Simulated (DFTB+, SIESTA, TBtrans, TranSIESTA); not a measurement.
## Green-function transport: Li chain with one S atom in line (relaxed at zero bias, lead layers held)

A study of how the conductance of Li chain with one S atom in line (relaxed at zero bias, lead layers held) changes with the level of theory. The current runs along the third cell vector; the first and last atoms are layers of the leads.

Program: SIESTA 5.4.2, TranSIESTA 5.4.2, TBtrans 5.4.2, DFTB+ 25.1 and DFTB+ 25.1, with a numpy script. Level of theory: PBE, numerical atomic orbitals (DZP), PseudoDojo norm-conserving files converted to PSML; other levels are named step by step, in the first sound run; inputs show where later runs differ. Results are calculated unless marked as measured.

### Step 1. The structure

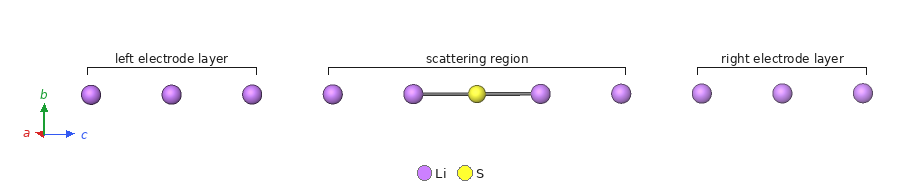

Start, viewed from the side, with the c axis across the page; lithium purple, sulfur yellow.

The cell holds 11 atoms: 10 Li and 1 S. Cell: a = 9.000 Å, b = 9.000 Å, c = 31.212 Å, α = 90.0°, β = 90.0°, γ = 90.0°. Regions: left electrode layer, 3 atoms (3 Li); scattering region, 5 atoms (4 Li and 1 S); right electrode layer, 3 atoms (3 Li). Vacuum lies along a and b. The structure's axis is c.

### Step 2. Relaxation with the leads held

Contact distances set the coupling to the leads, so they are relaxed before any transport step; the lead layers are held so that they stay copies of the electrode cell.

File RELAX.fdf:

```
SystemLabel RELAX
NumberOfAtoms 11
NumberOfSpecies 2
%block ChemicalSpeciesLabel
  1 3 Li
  2 16 S
%endblock ChemicalSpeciesLabel
LatticeConstant 1.0 Ang
%block LatticeVectors
  9.000000 0.000000 0.000000
  0.000000 9.000000 0.000000
  0.000000 0.000000 31.212000
%endblock LatticeVectors
AtomicCoordinatesFormat Ang
%block AtomicCoordinatesAndAtomicSpecies
  4.500000 4.500000 1.475000 1
  4.500000 4.500000 4.425000 1
  4.500000 4.500000 7.375000 1
  4.500000 4.500000 10.325000 1
  4.500000 4.500000 13.275000 1
  4.500000 4.500000 15.606000 2
  4.500000 4.500000 17.937000 1
  4.500000 4.500000 20.887000 1
  4.500000 4.500000 23.837000 1
  4.500000 4.500000 26.787000 1
  4.500000 4.500000 29.737000 1
%endblock AtomicCoordinatesAndAtomicSpecies
XC.Functional GGA
XC.Authors PBE
PAO.BasisSize DZP
PAO.EnergyShift 0.01 Ry
PAO.SplitNorm 0.15
Mesh.Cutoff 300 Ry
ElectronicTemperature 800 K
Spin non-polarized
MaxSCFIterations 100
SCF.MustConverge false
SCF.DM.Tolerance 0.0002
SCF.H.Tolerance 0.002 eV
SCF.Mixer.Method Pulay
SCF.Mixer.Weight 0.1
SCF.Mixer.History 10
WriteMullikenPop 1
PAO.Polarization.NonPerturbative true
%block kgrid.MonkhorstPack
  1 0 0 0.0
  0 1 0 0.0
  0 0 3 0.0
%endblock kgrid.MonkhorstPack
MD.TypeOfRun Broyden
MD.Steps 40
MD.MaxForceTol 0.05 eV/Ang
MD.MaxDispl 0.15 Ang
Geometry.Must.Converge false
WriteForces true
WriteMDXmol true
%block Geometry.Constraints
  atom [1 -- 3]
  atom [9 -- 11]
%endblock Geometry.Constraints
```

Started as:

```sh
> OMP_NUM_THREADS=1 siesta RELAX.fdf > relax.out
```

What it wrote:

```text
[set-up: chosen lines alone; mixer, timer, moment and ruler lines and repeats of a warning are left out throughout]
                           *  WELCOME TO SIESTA  *
reinit: Reading from file RELAX.fdf
reinit: System Label: RELAX
Semicore shell(s) with  2 electrons included in the valence for Li
%block PAO.Basis                 # Define Basis set
# WARNING: This information might be incomplete!
Li                    3                    # Species label, number of l-shells
 n=1   0   1                         # n, l, Nzeta
   2.447
   1.000
 n=2   0   2                         # n, l, Nzeta
   8.986      6.783
   1.000      1.000
 n=2   1   1                         # n, l, Nzeta
   8.986
   1.000
S                     3                    # Species label, number of l-shells
 n=3   0   2                         # n, l, Nzeta
   4.449      3.085
   1.000      1.000
 n=3   1   2                         # n, l, Nzeta
   5.501      3.851
   1.000      1.000
 n=3   2   1                         # n, l, Nzeta
   5.501
   1.000
%endblock PAO.Basis
siesta: System type = bulk
initatomlists: Number of atoms, orbitals, and projectors:     11    73    98
redata: Spin configuration                          = none
redata: Mesh Cutoff                                 =   300.0000 Ry
redata: Max. number of SCF Iter                     =      100
Total number of electrons:    36.000000
siesta: k-grid: Number of k-points = 2
  [ 1 -- 3 ]
  [ 9 -- 11 ]
                        Begin Broyden opt. move =      0
Attempting to read DM from file... Failed...
InitMesh: MESH = 96 x 96 x 360 = 3317760
InitMesh: Mesh cutoff (required, used) =   300.000   314.456 Ry
[...]
iscf     Eharris(eV)        E_KS(eV)     FreeEng(eV)     dDmax    Ef(eV) dHmax(eV)
   scf:    1    -2237.525089    -2243.534634    -2243.646523  0.813251 -3.765276 14.687237
   scf:    2    -2244.837149    -2245.711257    -2245.817525  0.094132 -3.785711  7.654786
   scf:    3    -2246.414885    -2246.765172    -2246.869608  0.052085 -3.803083  7.412213
   scf:    4    -2007.764064    -2173.597036    -2173.684086  1.828728 -3.163682 46.314569
   scf:    5    -2227.683667    -2246.983982    -2247.090906  1.809713 -3.792224  6.317230
   scf:    6    -2167.290762    -2224.417343    -2224.688211  1.130706 -3.388392 26.245609
   scf:    7    -2241.440273    -2233.454321    -2233.716427  0.198541 -3.487891 20.647268
   scf:    8    -2247.415756    -2241.137518    -2241.418438  0.229178 -3.568166 14.156299
   scf:    9    -2247.183862    -2248.073880    -2248.249246  0.533795 -3.701038  1.129191
   scf:   10    -2242.812584    -2246.489324    -2246.751931  0.292331 -3.603605  6.810118
   scf:   11    -2248.688193    -2247.929192    -2248.158761  0.150668 -3.630316  2.306600
   scf:   12    -2247.994515    -2248.122083    -2248.315277  0.108965 -3.660859  0.815620
[... 97 or more further cycles, with the geometry moves between them ...]
   scf:   17    -2248.548161    -2248.548238    -2248.709385  0.000159 -3.620651  0.000095
SCF Convergence by DM+H criterion
max |DM_out - DM_in|         :     0.0001590901
max |H_out - H_in|      (eV) :     0.0000949563
SCF cycle converged after 17 iterations
[...]
siesta: E_KS(eV) =            -2248.5482
[...]
Max    0.104018    constrained
[...]
Begin Broyden opt. move =      7
[...]
InitMesh: MESH = 96 x 96 x 360 = 3317760
InitMesh: Mesh cutoff (required, used) =   300.000   314.456 Ry
[...]
iscf     Eharris(eV)        E_KS(eV)     FreeEng(eV)     dDmax    Ef(eV) dHmax(eV)
   scf:    1    -2248.347234    -2248.531621    -2248.698925  0.023354 -3.617212  0.532956
   scf:    2    -2242.310008    -2246.544832    -2246.650146  0.121054 -3.617084  6.125285
   scf:    3    -2248.843976    -2248.547587    -2248.698488  0.088329 -3.626522  0.613601
   scf:    4    -2248.552911    -2248.552654    -2248.709306  0.011538 -3.623330  0.228606
   scf:    5    -2248.523594    -2248.542934    -2248.707550  0.016896 -3.618685  0.320361
   scf:    6    -2248.555138    -2248.552584    -2248.710301  0.014396 -3.622887  0.147979
   scf:    7    -2248.548231    -2248.550894    -2248.711009  0.005031 -3.621998  0.025441
   scf:    8    -2248.552753    -2248.551917    -2248.710950  0.002249 -3.622766  0.049280
   scf:    9    -2248.551406    -2248.551667    -2248.711002  0.000568 -3.622657  0.030343
   scf:   10    -2248.550846    -2248.551269    -2248.711033  0.000832 -3.622475  0.002735
   scf:   11    -2248.551222    -2248.551246    -2248.711034  0.000088 -3.622469  0.001434
SCF Convergence by DM+H criterion
max |DM_out - DM_in|         :     0.0000879563
max |H_out - H_in|      (eV) :     0.0014339181
SCF cycle converged after 11 iterations
[...]
siesta: E_KS(eV) =            -2248.5512
[...]
Max    0.006720    constrained
[...]
outcoor: Relaxed atomic coordinates (Ang):
[...]
siesta: Final energy (eV):
siesta:  Band Struct. =   -1114.948081
siesta:       Kinetic =    1514.574283
siesta:       Hartree =    1176.517434
siesta:         Edftu =       0.000000
siesta:       Eso     =       0.000000
siesta:    Ext. field =       0.000000
siesta:         Exch. =    -500.615639
siesta:         Corr. =     -28.339524
siesta:     Bulk bias =       0.000000
siesta:   Exch.-corr. =    -528.955163
siesta:  Ion-electron =   -4331.452833
siesta:       Ion-ion =     -79.234967
siesta:       Ekinion =       0.000000
siesta: D3 dispersion =       0.000000
siesta:         Total =   -2248.551246
siesta:         Fermi =      -3.622469
siesta: Atomic forces (eV/Ang):
siesta:      1   -0.000000    0.000000    0.044418
siesta:      2    0.000000   -0.000000   -0.069727
siesta:      3   -0.000000   -0.000000    0.028192
siesta:      4    0.000000    0.000000   -0.002385
siesta:      5   -0.000000    0.000000   -0.006719
siesta:      6   -0.000000   -0.000000    0.000000
siesta:      7   -0.000000    0.000000    0.006720
siesta:      8    0.000000   -0.000000    0.002383
siesta:      9   -0.000000   -0.000000   -0.028191
siesta:     10   -0.000000   -0.000000    0.069726
siesta:     11    0.000000    0.000000   -0.044418
siesta: ----------------------------------------
siesta:    Tot    0.000000    0.000000    0.000000
[...]
WARNING: BASIS_ENTHALPY and BASIS_HARRIS_ENTHALPY files are deprecated. They will be removed in future releases.
[...]
Mulliken Atomic Populations:
Atom #   charge [q] valence [e]  Species
     1    -0.000873    3.000873  Li
     2     0.004587    2.995413  Li
     3     0.011360    2.988640  Li
     4     0.087661    2.912339  Li
     5     0.045847    2.954153  Li
     6    -0.297165    6.297165  S
     7     0.045847    2.954153  Li
     8     0.087661    2.912339  Li
     9     0.011361    2.988639  Li
    10     0.004587    2.995413  Li
    11    -0.000873    3.000873  Li
--------------------
 Total     0.000000
[...]
InitMesh               8       0.132       1.054     0.15
[...]
Job completed
Job completed
```

Run time: 12 min. Hardware: 1 MPI rank of Intel Xeon Platinum 8259CL at 2.50GHz (Skylake/Cascade Lake), shared host; peak memory 0.65 GiB.

Relaxation path:

| step | energy less that of the first step (eV) |
| --- | --- |
| 1 | 0.0000 |
| 2 | -0.0705 |
| 3 | -0.2756 |
| 4 | -0.3761 |
| 5 | -0.3760 |
| 6 | -0.4052 |
| 7 | -0.4143 |

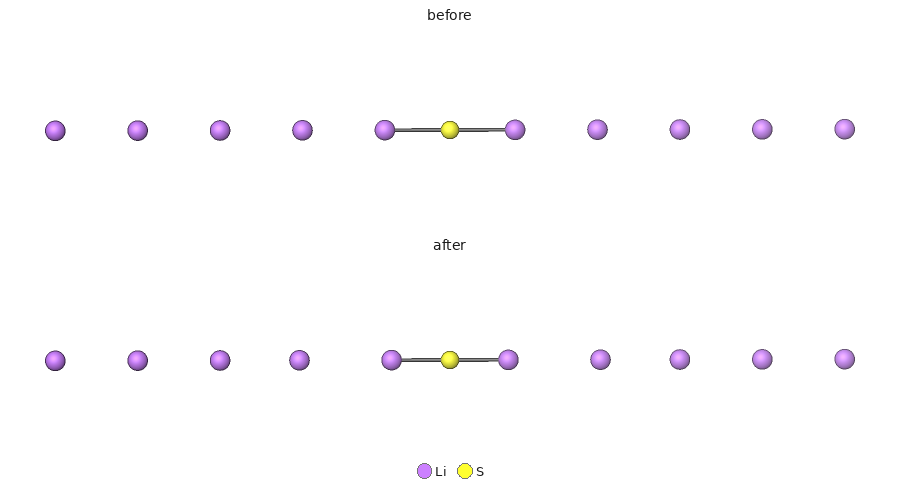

Before and after, at one scale.

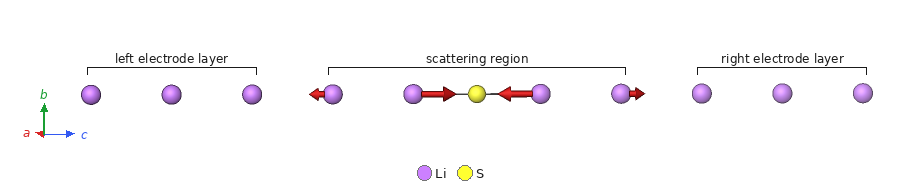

Displacements in the relaxation, exaggerated; the longest in the cell stands for 0.24 Å.

The atoms that moved most (Å):

| atom | dx | dy | dz | length |
| --- | --- | --- | --- | --- |
| Li7 | 0.000 | 0.000 | -0.239 | 0.239 |
| Li5 | 0.000 | 0.000 | 0.239 | 0.239 |
| Li8 | 0.000 | 0.000 | 0.107 | 0.107 |
| Li4 | 0.000 | 0.000 | -0.107 | 0.107 |

The relaxed structure:

```xyz
11
Lattice="9.0000 0.0000 0.0000 0.0000 9.0000 0.0000 0.0000 0.0000 31.2120" Properties=species:S:1:pos:R:3
Li    4.5000    4.5000    1.4750
Li    4.5000    4.5000    4.4250
Li    4.5000    4.5000    7.3750
Li    4.5000    4.5000   10.2178
Li    4.5000    4.5000   13.5144
S     4.5000    4.5000   15.6060
Li    4.5000    4.5000   17.6976
Li    4.5000    4.5000   20.9942
Li    4.5000    4.5000   23.8370
Li    4.5000    4.5000   26.7870
Li    4.5000    4.5000   29.7370
```

This step gave:

| Property | Result |
| --- | --- |
| free energy | -2248.7110 eV |
| Fermi energy | -3.622 eV |
| orbitals | 73 |
| largest force component on a free atom | 0.00672 eV/Å |
| geometry steps | 8 |

The path lists 7 of the run's 8 geometries; the energy of the last one is missing from the table. From the first geometry to the last the energy changes by -0.417 eV.

### Step 3. The electrode

This step: PBE, numerical atomic orbitals (DZP), PseudoDojo norm-conserving files converted to PSML; periodic bulk run (SIESTA 5.4.2).

System of this step: principal layer of the lead. The cell holds 3 atoms: 3 Li. Cell: a = 9.000 Å, b = 9.000 Å, c = 8.850 Å, α = 90.0°, β = 90.0°, γ = 90.0°. Vacuum lies along a and b. The structure's axis is c.

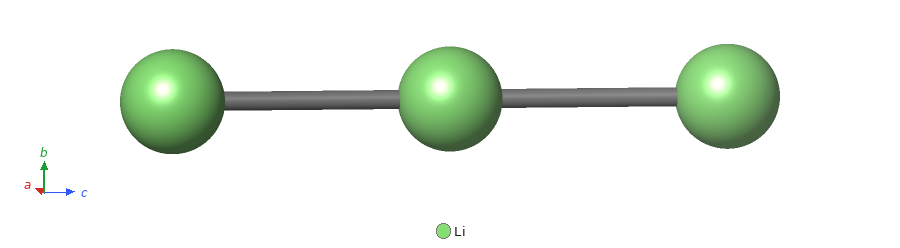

The cell of this step (lithium green).

The half-infinite leads enter through self-energies, which come from the Hamiltonian of one bulk principal layer. This run also gives the lead's Fermi level, to which the junction is matched.

File ELEC.fdf:

```
SystemLabel ELEC
NumberOfAtoms 3
NumberOfSpecies 2
%block ChemicalSpeciesLabel
  1 3 Li
  2 16 S
%endblock ChemicalSpeciesLabel
LatticeConstant 1.0 Ang
%block LatticeVectors
  9.000000 0.000000 0.000000
  0.000000 9.000000 0.000000
  0.000000 0.000000 8.850000
%endblock LatticeVectors
AtomicCoordinatesFormat Ang
%block AtomicCoordinatesAndAtomicSpecies
  4.500000 4.500000 1.475000 1
  4.500000 4.500000 4.425000 1
  4.500000 4.500000 7.375000 1
%endblock AtomicCoordinatesAndAtomicSpecies
XC.Functional GGA
XC.Authors PBE
PAO.BasisSize DZP
PAO.EnergyShift 0.01 Ry
PAO.SplitNorm 0.15
Mesh.Cutoff 300 Ry
ElectronicTemperature 300 K
Spin non-polarized
MaxSCFIterations 200
SCF.MustConverge true
SCF.DM.Tolerance 0.0001
SCF.H.Tolerance 0.001 eV
SCF.Mixer.Method Pulay
SCF.Mixer.Weight 0.1
SCF.Mixer.History 10
WriteMullikenPop 1
PAO.Polarization.NonPerturbative true
%block kgrid.MonkhorstPack
  1 0 0 0.0
  0 1 0 0.0
  0 0 34 0.0
%endblock kgrid.MonkhorstPack
Diag.ParallelOverK true
TS.HS.Save true
```

Started as:

```sh
> OMP_NUM_THREADS=1 siesta ELEC.fdf > dzp.lead.out
```

What it wrote:

```text
[set-up: chosen lines alone; mixer, timer, moment and ruler lines and repeats of a warning are left out throughout]
                           *  WELCOME TO SIESTA  *
reinit: Reading from file ELEC.fdf
reinit: System Label: ELEC
Semicore shell(s) with  2 electrons included in the valence for Li
%block PAO.Basis                 # Define Basis set
# WARNING: This information might be incomplete!
Li                    3                    # Species label, number of l-shells
 n=1   0   1                         # n, l, Nzeta
   2.447
   1.000
 n=2   0   2                         # n, l, Nzeta
   8.986      6.783
   1.000      1.000
 n=2   1   1                         # n, l, Nzeta
   8.986
   1.000
S                     3                    # Species label, number of l-shells
 n=3   0   2                         # n, l, Nzeta
   4.449      3.085
   1.000      1.000
 n=3   1   2                         # n, l, Nzeta
   5.501      3.851
   1.000      1.000
 n=3   2   1                         # n, l, Nzeta
   5.501
   1.000
%endblock PAO.Basis
siesta: System type = bulk
initatomlists: Number of atoms, orbitals, and projectors:      3    18    24
redata: Spin configuration                          = none
redata: Mesh Cutoff                                 =   300.0000 Ry
redata: Max. number of SCF Iter                     =      200
Total number of electrons:     9.000000
siesta: k-grid: Number of k-points = 18
Attempting to read DM from file... Failed...
InitMesh: MESH = 96 x 96 x 96 = 884736
InitMesh: Mesh cutoff (required, used) =   300.000   314.456 Ry
[...]
iscf     Eharris(eV)        E_KS(eV)     FreeEng(eV)     dDmax    Ef(eV) dHmax(eV)
   scf:    1     -584.831377     -584.169948     -584.174345  0.687006 -3.631096  0.325367
   scf:    2     -584.170053     -584.170001     -584.174397  0.000983 -3.605451  0.290753
   scf:    3     -584.170430     -584.170219     -584.174610  0.008578 -3.385105  0.006179
   scf:    4     -584.170216     -584.170217     -584.174611  0.000112 -3.385257  0.001193
   scf:    5     -584.170218     -584.170218     -584.174611  0.000023 -3.384618  0.000297
SCF Convergence by DM+H criterion
max |DM_out - DM_in|         :     0.0000228471
max |H_out - H_in|      (eV) :     0.0002968971
SCF cycle converged after 5 iterations
[...]
siesta: E_KS(eV) =             -584.1702
[...]
Max    0.000000    constrained
[...]
siesta: Final energy (eV):
siesta:  Band Struct. =    -320.157019
siesta:       Kinetic =     422.618646
siesta:       Hartree =     266.096649
siesta:         Edftu =       0.000000
siesta:       Eso     =       0.000000
siesta:    Ext. field =       0.000000
siesta:         Exch. =    -125.861397
siesta:         Corr. =      -6.284397
siesta:     Bulk bias =       0.000000
siesta:   Exch.-corr. =    -132.145794
siesta:  Ion-electron =   -1105.179674
siesta:       Ion-ion =     -35.560045
siesta:       Ekinion =       0.000000
siesta: D3 dispersion =       0.000000
siesta:         Total =    -584.170218
siesta:         Fermi =      -3.384618
[...]
WARNING: BASIS_ENTHALPY and BASIS_HARRIS_ENTHALPY files are deprecated. They will be removed in future releases.
[...]
Mulliken Atomic Populations:
Atom #   charge [q] valence [e]  Species
     1    -0.000000    3.000000  Li
     2    -0.000000    3.000000  Li
     3     0.000000    3.000000  Li
--------------------
 Total    -0.000000
[...]
InitMesh               1       0.104       0.104     0.86
[...]
Job completed
Job completed
```

Wall time 13 s (1 MPI rank); peak memory 0.29 GiB.

Numbers from this step:

- free energy: -584.1746 eV
- Fermi energy: -3.385 eV
- orbitals: 18
- largest coupling past the next principal layer: 0 eV

SIESTA lists orbital radii in bohr. The longest on the lead's atoms, 8.99 bohr, is 4.76 Å, so two such orbitals overlap up to 9.51 Å; the nearest atoms of layers two apart are 11.80 Å apart. The projectors of the pseudopotentials let the Hamiltonian reach a little farther than the overlap.

The open system couples each principal layer to its neighbours alone. The stored Hamiltonian has no element past the next layer.

(Continued in part 2 of 4.)

[Logs are printed without paths, hosts, clocks, repeated set-up lines and the standing remarks that a program may print on its own settings, such as how far it seeks lower states.]

[Hosts, paths, dates, database ids (printed as entryN), source tags and the programs' standing remarks are cut or masked in the printed files.]

[The hand estimate by Mott's formula is printed only where it lies within 25 % of the full integral.]
